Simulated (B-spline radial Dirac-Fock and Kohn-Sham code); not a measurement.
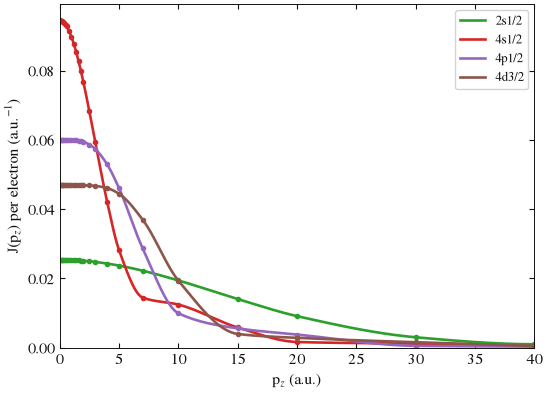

Compton profiles of the subshells 2s1/2, 4s1/2, 4p1/2 and 4d3/2, per electron. Species: americium in charge state +56 (Am⁵⁶⁺) ([Kr] 4d3). The calculation used the impulse approximation on Dirac–Fock orbitals (average of configuration) (a B-spline radial atomic code). Open shells are averaged over j.

2s1/2: J(0) = 0.0254, half width 16 a.u., ⟨p⟩ = 42.1 a.u.; 4s1/2: J(0) = 0.0945, half width 3.7 a.u., ⟨p⟩ = 12.8 a.u.; 4p1/2: J(0) = 0.0600, half width 6.8 a.u., ⟨p⟩ = 14.3 a.u.; 4d3/2: J(0) = 0.0469, half width 9.3 a.u., ⟨p⟩ = 14.8 a.u. Of these the tallest at pz = 0 is 4s1/2.
